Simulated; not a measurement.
# GdPd: geometry relaxation

GdPd (Cmcm, 4 atoms in the cell), computed with DFT PBE + D3(BJ)+U, scalar-relativistic, plane waves, PAW, Ueff = 6 eV on Gd f, spin-polarised.

Figures and captions count atoms from 1; the log counts them from 0 in places.

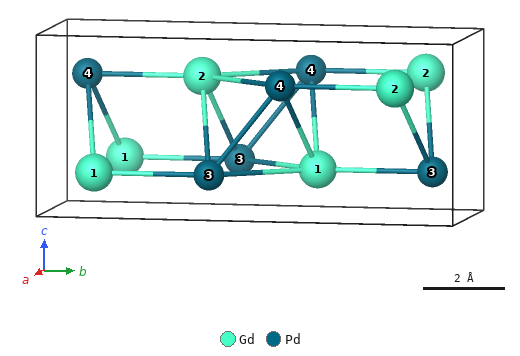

*The input geometry (ball-and-stick view of the cell 2 times as large as that of the calculation, set on its symmetry axes, seen slightly off an axis; atoms are numbered from 1 in the order of the input). An atom can appear more than once, as a periodic image.*

## Input
```yaml
crystal:
  lattice:
    - [1.8617996188, -5.29601564, 0.0]
    - [1.8617996188, 5.29601564, 0.0]
    - [0.0, 0.0, 4.5450360093]
  atoms:
    - { symbol: Gd, position: [0.8612808344, 0.1387191656, 0.25], spin: 7.82 }
    - { symbol: Gd, position: [0.1387191656, 0.8612808344, 0.75], spin: 7.82 }
    - { symbol: Pd, position: [0.5857625399, 0.4142374601, 0.25] }
    - { symbol: Pd, position: [0.4142374601, 0.5857625399, 0.75] }
basis:
  ecutwfc: 420
  ecutrho_ratio: 4
kpoints:
  mp_grid: { grid: [8, 8, 8] }
hamiltonian:
  xc: pbe
  dispersion: d3bj
  hubbard: { sites: [{ species: Gd, l: f, u_eff: 6.0 }] }
scf:
  occupations: { method: gaussian, width: 0.05 }
  lower_state_search: "off"
output:
  forces: true
  stress: true
  eigenvalues: true
  populations: true
magnetization:
  spin_polarized: true
relax:
  f_tol: 0.02
  max_steps: 40
  cell: { stress_tol: 0.2, fix: [volume] }
checkpoint:
  read: start.run
  write: ck
  compress: false
  write_wavefunctions: false
  write_every: 100000
```

Hardware: 4 threads of Arm Neoverse V1, 24 GiB of memory available, shared host.

Launch command:
```bash
dft run input.yaml --threads 4 --pin off --max-ram 6144MiB --backend cpu --events-out ev --progress --plain --runs-dir out
```

## The program's output
```
Warning: checkpoint.read: spin seed differs: saved 9a308b09a1a2…, current 2f31db7ce668…; the loaded state replaces the seed-built initial guess (but the starting_ns of a DFT+U solve that opens without the state's occupation matrices), so the run may converge into the producing seed's basin, or, where the symmetry group that follows from this deck's starting moments and starting_ns does not hold the saved magnetisation, lose that magnetisation at its first build. Where atoms have moved since the state was saved, this difference can also decide whether moments are moved with them. A self-consistent run of this deck without the state starts from its starting moments and, under a DFT+U term, its starting_ns
Gd: projections on atomic orbitals take those of the free atom [Kr 4d10] 4f7 5s2 5p6 5d1 6s2, of charge +0.00 (hamiltonian.pseudopotentials.projection_atoms); the dataset's partial waves leave at most 2.5e-4 of an orbital's norm unspanned inside its sphere
Pd: projections on atomic orbitals take those of the free atom [Ar 3d10] 4s2 4p6 4d10, of charge +0.00 (hamiltonian.pseudopotentials.projection_atoms); the dataset's partial waves leave at most 1.0e-5 of an orbital's norm unspanned inside its sphere
Engine: dft, aarch64-unknown-linux-gnu
Pseudopotentials: kind: paw
Pseudopotential: Gd, paw, valence charge 18, recommended cutoff 420 eV (normal), Gd.paw
Pseudopotential: Pd, paw, valence charge 18, recommended cutoff 420 eV (normal), Pd.paw
Functional definition: PBE
  parameter kappa = 0.804
  parameter beta = 0.06672455060314922
  exchange = pbe_x(kappa = kappa, mu = beta*pi^2/3)
  correlation = pbe_c(beta = beta)
Crystal: 4 atoms, lattice volume = 89.629 Å³
Basis set: ecut = 420 eV, 1745 PW (Γ), exchange–correlation on 80×80×64 points (8 copies of the dense FFT grid, shifted against one another)
Bands: 53, of which v1, the nominal top of the filled ones, is band 36 counted from 1 (35 counted from 0)
Symmetry: 8 space group operations
Space group: Cmcm (ITA 63), of the structure as read, at distance tolerance 4.5e-5 Å
Magnetic group: BNS 63.457 (UNI 555), of the structure as read, at distance tolerance 4.5e-5 Å
k-points: 105 of 512
Non-local potential: Gd, projectors of the file, l = 0: 3, l = 1: 2, l = 2: 2, l = 3: 3
Non-local potential: Pd, projectors of the file, l = 0: 2, l = 1: 2, l = 2: 2, l = 3: 1
PAW form: soft (Blöchl's): semilocal exchange-correlation on the pseudo side does not see the compensation charge
PAW one-centre angular grid: Gd, 590 points (default); XC on 64 Gauss nodes
PAW one-centre angular grid: Pd, 590 points (default); XC on 64 Gauss nodes
Initial density: read from a saved state, or passed on in memory by an earlier SCF of this step, an earlier step, the calling program or the single point that the run made first
Starting moments: Σ|m| = 15.64 μB on 2 of 4 sites; this step starts from the density that it was given
Initial wavefunctions: pseudopotential atomic-orbital guess
Functional: x = pbe(κ = 0.804, μ = 0.2195149727645171), c = pbe(β = 0.06672455060314922)
iter 1 solved again at ethr=1.45e-8 eV; its pass at ethr=3.10e-3 eV (dr2=1.04e-5 eV) is discarded
SCF iter   1: F=—  HF=-32615.441357 eV  |F-HF|=—  |Δ(HF+E_count)|=         —  Δρ=3.28e-7 (↑3.28e-7 ↓3.22e-7)  dr2=2.78e-10  dr2_m=5.56e-12  M=14.702 μB ∫|m|=14.886 μB  β_m=0.30  ethr=1.45e-8  ⟨swp⟩=4.0  Hψ=76206  notcnv=0
eigensolver tolerance schedule: the retry pair's looser diagonalisation over-reported the residual by 37547.95 of it (diagonalisation noise at 0.21 of the residual, at the tolerance the schedule requests for it); recorded, not acted on — ethr = c·dr2/N_el stays at c = 1.0e-1
preconditioner: auto → Kerker (q_TF=auto, 2.631 Å⁻¹)  [metal: Δε(μ)=0.009 eV  Ē_g=11.856 eV  σ=0.050 eV  W_gap=0.10  n_scr=26 (ndim 8)  ℏωp=28.3 eV  f_vac=0.000  D(μ)=2.31/eV (n_scr^D=12)]
spin=Collinear: Kerker preconditioning applied to the charge; magnetization (m = ρ↑ − ρ↓) channel mixes plain (no charge-response kernel on spin).
SCF iter   2: F=-32615.441357 eV  HF=-32615.441357 eV  |F-HF|=4.18e-10  |Δ(HF+E_count)|=   1.46e-8  Δρ=2.30e-7 (↑2.30e-7 ↓2.22e-7)  dr2=9.72e-11  dr2_m=5.72e-12  M=14.702 μB ∫|m|=14.886 μB  ethr=1.00e-12  ⟨swp⟩=7.1  Hψ=39640  notcnv=0
SCF 1 converged in 2 iterations: F = -32615.441357 eV  dr2 = 9.72e-11
  greatest PAW one-centre occupation: 0.999 electrons in one spin orbital (limit 2), on the Gd atom at site 1 (counted from 0), in its partial waves of l = 0
relax step   1: F+E_penalty+E_count = -32615.44135693 eV  Δ(F+E_penalty+E_count) = +0.000e0 eV  max|allowed force component| = 9.617e-3 eV/Å  Δτ_max = 0.0000 Å  P = -0.423 GPa  Ω = 89.629 Å³  fix = [volume]  reactions: volume -0.423 GPa  (2 SCF iters, dr2 threshold 1.00e-7 eV, accepted)
Initial density: handed on by an earlier stage of this run
Initial wavefunctions: pseudopotential atomic-orbital guess (no wavefunctions were taken with the density)
iter 1 solved again at ethr=1.45e-8 eV; its pass at ethr=3.10e-3 eV (dr2=1.05e-5 eV) is discarded
SCF iter   1: F=—  HF=-32615.441356 eV  |F-HF|=—  |Δ(HF+E_count)|=         —  Δρ=2.22e-7 (↑2.20e-7 ↓2.22e-7)  dr2=1.16e-10  dr2_m=3.10e-12  M=14.702 μB ∫|m|=14.886 μB  β_m=0.30  ethr=1.45e-8  ⟨swp⟩=4.0  Hψ=76193  notcnv=0
eigensolver tolerance schedule: the retry pair's looser diagonalisation over-reported the residual by 90488.14 of it (diagonalisation noise at 0.74 of the residual, at the tolerance the schedule requests for it); recorded, not acted on — ethr = c·dr2/N_el stays at c = 1.0e-1
spin=Collinear: Kerker preconditioning applied to the charge; magnetization (m = ρ↑ − ρ↓) channel mixes plain (no charge-response kernel on spin).
SCF iter   2: F=—  HF=-32615.441357 eV  |F-HF|=—  |Δ(HF+E_count)|=   6.65e-7  Δρ=2.18e-7 (↑2.18e-7 ↓1.74e-7)  dr2=8.45e-11  dr2_m=6.14e-12  M=14.702 μB ∫|m|=14.886 μB  β_m=0.34  ethr=1.00e-12  ⟨swp⟩=8.7  Hψ=52094  notcnv=0
SCF iter   3: F=-32615.441357 eV  HF=-32615.441357 eV  |F-HF|=8.00e-11  |Δ(HF+E_count)|=  1.20e-10  Δρ=1.58e-7 (↑1.58e-7 ↓1.32e-7)  dr2=5.67e-11  dr2_m=3.28e-12  M=14.702 μB ∫|m|=14.886 μB  ethr=1.00e-12  ⟨swp⟩=1.9  Hψ=25346  notcnv=0
SCF 2 converged in 3 iterations: F = -32615.441357 eV  dr2 = 5.67e-11
relax step   2: F+E_penalty+E_count = -32615.44135693 eV  Δ(F+E_penalty+E_count) = -1.091e-10 eV  max|allowed force component| = 9.618e-3 eV/Å  Δτ_max = 0.0000 Å  P = -0.423 GPa  Ω = 89.629 Å³  fix = [volume]  reactions: volume -0.423 GPa  stress off target by 1.01e-1 GPa on what of the cell is left free  SCF on the basis re-selected at this cell (its energy is not comparable with the rows above)  (3 SCF iters)
```

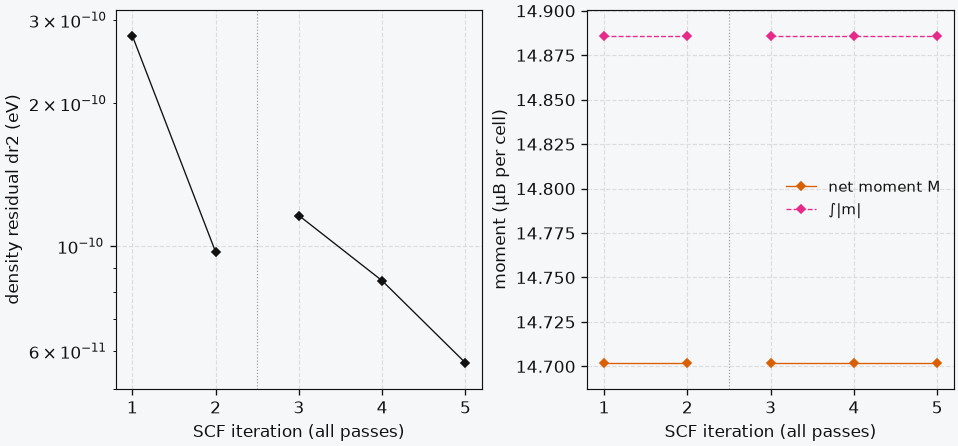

*Convergence of the self-consistent field: density residual dr2 and magnetic moment against the SCF iteration. The dotted lines part the SCF passes of the relaxation: geometry steps, rejected trials and re-solves on a re-selected basis.*

The passes take 2 and 3 iterations. The net moment stays at 14.7 μB per cell.

```
basis re-selected at this cell: Δ(F+E_penalty+E_count) = -1.091e-10 eV, ΔP = -0.000 GPa vs the last step (what re-selecting the basis moved, of the pressure what is left beyond the Pulay correction that the steps carried, after the strain that the cell walked since its last selection, with what the two solves' SCF thresholds leave and, on support functions, any second-order correction that the steps lacked; it is no measure of the basis error at this ecutwfc). This SCF's stress stands 1.01e-1 GPa from its target on what of the cell is left free (relax.cell.stress_tol is 2.00e-1 GPa) and its largest allowed force component is 9.62e-3 eV/Å (relax.f_tol is 2.00e-2 eV/Å): within both
SCF converged after 3 iterations
Magnetization: 14.7020 μB (43.3510 up, 28.6490 down)
Absolute magnetization: 14.8862 μB (∫|ρ↑−ρ↓|, with the PAW one-centre terms)
Spin contamination: 0.0284 ħ² per cell (⟨S²⟩ above its minimum at these occupations)
Per-site moments (μB) at R_I (Å): [(7.1066654009377945, 1.2037980873419543), (7.1066654009377945, 1.2037980873419543), (-0.026039535222909662, 1.2001621202212696), (-0.026039535222909457, 1.2001621202212696)]
Free energy (F): -32615.441357 eV
Harris-Foulkes:  -32615.441357 eV  (|F-HF|=8.00e-11)
Internal energy: -32615.438473 eV  (E = F + TS)
E sigma→0 (E₀):  -32615.439915 eV
Entropy (-TS):   -0.002884 eV (-0.721 meV/atom)
Fermi energy:    16.019132 eV
--- Per-component energies (eV) ---
  E_band       = -419.804492
  E_kinetic    = 1844.184144
  E_local      = -8249.812169  (includes V_loc(G=0)·N_el)
  E_nonlocal   = 1001.706313
  E_hartree    = 3412.939992
  E_xc         = -809.075712
  E_vxc        = -935.706468  (∫ρ·V_xc dr)
  E_hubbard    = 0.142628  (on-site DFT+U / exact-exchange correction)
  E_vhub       = -41.827925  (the Hubbard potential's part of the band-sum identity)
  E_paw        = -20396.019014  (= ΣΔE_a)
  E_vpaw       = -864.228414  (= ΣTr[D̂ρ^β])
  E_aug_tail   = 0.000400  (compensation charges beyond the density's cutoff)
  E_ewald      = -9417.332722
  E_disp       = -2.172331  (pairwise vdW)
  E_smearing   = -0.002884  (= −TS)
  E_closure    = 0.000000  (closes the sum)
  Σ components = -32615.441357   (vs F -32615.441357, Δ=0.00e0)
--- Forces (eV/Å), atoms counted from 1 ---
  atom   1  Gd     0.00000000     0.00956833     0.00000000
  atom   2  Gd     0.00000000    -0.00956833    -0.00000000
  atom   3  Pd     0.00000000    -0.00961771    -0.00000000
  atom   4  Pd     0.00000000     0.00961771     0.00000000
  max |Σ_I F_I| component: 1.73e-18 eV/Å
--- Stress (GPa, compression-positive) ---
       -0.393540       0.000000       0.000000
        0.000000      -0.524212      -0.000000
        0.000000      -0.000000      -0.351192
  P = ⅓ Tr σ = -0.4230 GPa (-4.230 kbar)
--- Band table (eV; the first three rows and the last of 210) ---
  k-point 0 ↑: bands = ["-68.7041", "-68.6956", "-34.4748", "-34.4716", "-34.4348", "-34.4097", "-34.4028", "-34.3985", "-29.4526", "-29.4155", "-7.0040", "-6.9047", "-6.7187", "-6.6755", "-6.6739", "-6.6571", "7.8099", "7.8197", "7.8298", "7.8329", "7.8389", "7.8538", "7.8586", "7.8615", "7.8705", "7.8736", "7.8821", "7.8869", "7.8890", "7.8940", "9.8110", "11.5034", "11.6869", "11.9007", "12.0866", "12.2927", "12.8743", "12.9918", "13.2390", "13.3727", "13.7887", "14.1114", "16.6628", "16.8880", "17.0842", "17.6681", "18.2080", "18.4473", "18.5514", "19.7186", "20.3975", "20.6048", "20.9058"]
  k-point 1 ↑: bands = ["-68.7038", "-68.6959", "-34.4754", "-34.4732", "-34.4322", "-34.4092", "-34.4035", "-34.3989", "-29.4507", "-29.4165", "-6.9914", "-6.9038", "-6.7173", "-6.6906", "-6.6873", "-6.6603", "7.8085", "7.8097", "7.8357", "7.8378", "7.8399", "7.8514", "7.8577", "7.8589", "7.8624", "7.8810", "7.8821", "7.8852", "7.8908", "7.8952", "9.9787", "11.4800", "11.7210", "11.9686", "12.2488", "12.3617", "12.7590", "13.1883", "13.1909", "13.3502", "13.6264", "14.2018", "16.5143", "16.7647", "17.0835", "17.5211", "18.0041", "18.1809", "18.4426", "20.0762", "20.2864", "20.6615", "20.8037"]
  k-point 2 ↑: bands = ["-68.7029", "-68.6968", "-34.4769", "-34.4765", "-34.4262", "-34.4080", "-34.4055", "-34.4001", "-29.4457", "-29.4195", "-6.9559", "-6.8981", "-6.7340", "-6.7212", "-6.7128", "-6.6692", "7.7964", "7.8067", "7.8368", "7.8434", "7.8469", "7.8470", "7.8498", "7.8607", "7.8622", "7.8754", "7.8765", "7.8815", "7.8994", "7.9016", "10.4551", "11.4973", "11.8588", "12.1478", "12.5009", "12.5439", "12.6962", "12.9182", "13.3024", "13.4092", "13.4501", "14.4900", "15.6570", "16.9558", "16.9612", "17.1281", "17.3616", "18.0112", "18.3957", "19.8826", "20.2702", "20.4688", "21.3370"]
  k-point 104 ↓: bands = ["-68.7381", "-68.7381", "-34.5213", "-34.5213", "-34.4539", "-34.4539", "-34.4419", "-34.4419", "-26.2875", "-26.2875", "-4.7924", "-4.7924", "-4.3593", "-4.3593", "-4.3276", "-4.3276", "12.2581", "12.2581", "12.3287", "12.3287", "12.5813", "12.5813", "13.0275", "13.0275", "13.3392", "13.3392", "13.4101", "13.4101", "15.5102", "15.5102", "18.1511", "18.1511", "18.6958", "18.6958", "19.0105", "19.0105", "19.1241", "19.1241", "19.1261", "19.1261", "19.1882", "19.1882", "19.2614", "19.2614", "19.2656", "19.2656", "19.5097", "19.5097", "19.5876", "19.5876", "20.8481", "20.8481", "22.0240"]
Occupation matrices written to [file]
--- Relaxed structure (1 steps of the walk, 1 accepted, 1 SCFs on fresh bases) ---
  F+E_penalty+E_count = -32615.44135693 eV   max|allowed force component| = 9.618e-3 eV/Å   (the final SCF, on the basis selected at the relaxed cell)
  cell:  # Å, volume = 89.6292 Å³
    - [1.8617996188, -5.29601564, 0.0]
    - [1.8617996188, 5.29601564, 0.0]
    - [0.0, 0.0, 4.5450360093]
  atoms:
    - { symbol: Gd, position: [0.8612808344, 0.13871916560000003, 0.25] }
    - { symbol: Gd, position: [0.13871916560000003, 0.8612808344, 0.75] }
    - { symbol: Pd, position: [0.5857625398999999, 0.4142374601, 0.25] }
    - { symbol: Pd, position: [0.4142374601, 0.5857625398999999, 0.75] }
--- Löwdin populations: 4 sites ---
  site symbol       q [e]    m [muB]
     0     Gd     18.4250     7.3757
     1     Gd     18.4250     7.3757
     2     Pd     17.2638    -0.0420
     3     Pd     17.2638    -0.0420
  spilling = 0.008645 (of n_electrons = 72.000000)
```

## File populations.tsv
```
# site	symbol	l	j	q_up	q_dn
# orbitals = lowdin
# n_electrons = 72.000000
# spilling = 0.008645
# projection_atom_Gd: [Kr 4d10] 4f7 5s2 5p6 5d1 6s2
# projection_atom_Pd: [Ar 3d10] 4s2 4p6 4d10
0	Gd	0_5S	-	0.987439	0.988663
0	Gd	0_6S	-	0.532173	0.490747
0	Gd	1_5P	-	2.992374	2.984670
0	Gd	2_5D	-	1.390294	1.034811
0	Gd	3_4F	-	6.998051	0.025761
1	Gd	0_5S	-	0.987439	0.988663
1	Gd	0_6S	-	0.532173	0.490747
1	Gd	1_5P	-	2.992374	2.984670
1	Gd	2_5D	-	1.390294	1.034811
1	Gd	3_4F	-	6.998051	0.025761
2	Pd	0_4S	-	0.996109	0.995322
2	Pd	1_4P	-	2.992864	2.990568
2	Pd	2_4D	-	4.621940	4.667003
3	Pd	0_4S	-	0.996109	0.995322
3	Pd	1_4P	-	2.992864	2.990568
3	Pd	2_4D	-	4.621940	4.667003
```

## Trajectory as extended XYZ (Å, eV, eV/Å), 2 frames, from step=1 to step=2
```
4
Lattice="1.8618 -5.2960 0.0000 1.8618 5.2960 0.0000 0.0000 0.0000 4.5450" Properties=species:S:1:pos:R:3:forces:R:3 step=1 energy=-32615.44136 pressure_GPa=-0.42
Gd    1.8618   -3.8267    1.1363    0.0000   0.0096   0.0000
Gd    1.8618    3.8267    3.4088    0.0000  -0.0096   0.0000
Pd    1.8618   -0.9084    1.1363    0.0000  -0.0096   0.0000
Pd    1.8618    0.9084    3.4088    0.0000   0.0096   0.0000
4
Lattice="1.8618 -5.2960 0.0000 1.8618 5.2960 0.0000 0.0000 0.0000 4.5450" Properties=species:S:1:pos:R:3:forces:R:3 step=2 energy=-32615.44136 pressure_GPa=-0.42
Gd    1.8618   -3.8267    1.1363    0.0000   0.0096   0.0000
Gd    1.8618    3.8267    3.4088    0.0000  -0.0096   0.0000
Pd    1.8618   -0.9084    1.1363    0.0000  -0.0096   0.0000
Pd    1.8618    0.9084    3.4088    0.0000   0.0096   0.0000
```

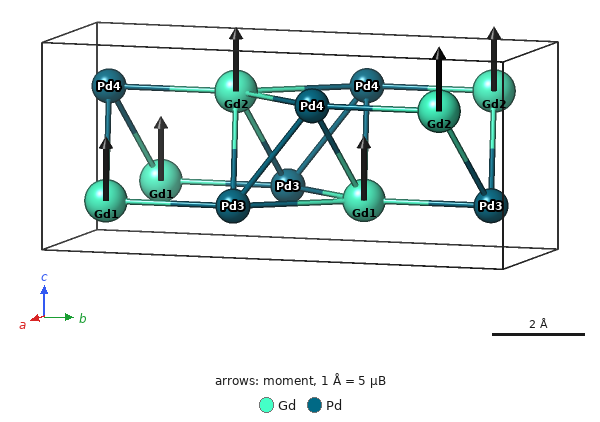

*Magnetic moments of the sites as black arrows (ball-and-stick view of the cell 2 times as large as that of the calculation, set on its symmetry axes, seen slightly off an axis; atoms are numbered from 1 in the order of the input); small moments hardly show. The run is collinear, so the axis drawn is arbitrary.*

Site moments: Gd1, Gd2 (7.11 μB). They are counted near the atoms and needn't add up to the moment of the cell.

## Results in brief

| quantity | value |
| --- | --- |
| outcome | converged |
| space group (tolerance 0.01 Å) | Cmcm (63) |
| electrons treated | 72 |
| free energy | −32615.4414 eV |
| dispersion energy | −2.1723 eV |
| Fermi energy | 16.019 eV |
| gap on the k-point mesh | none (metallic) |
| net moment of the cell | 14.70 μB |
| integrated absolute moment | 14.89 μB |
| pressure | −0.42 GPa |
| final volume | 89.63 Å³ |
| largest force (length of the vector) at the end | 0.010 eV/Å |
| final cell | a = 5.614 Å, b = 5.614 Å, c = 4.545 Å, α = 90.00°, β = 90.00°, γ = 141.26° |
| wall time | 29 s (CPU time 1.8 min) |
| peak memory | 1.1 GiB |

DFT+U on an f shell has many self-consistent states, and spin–orbit coupling is left out here.
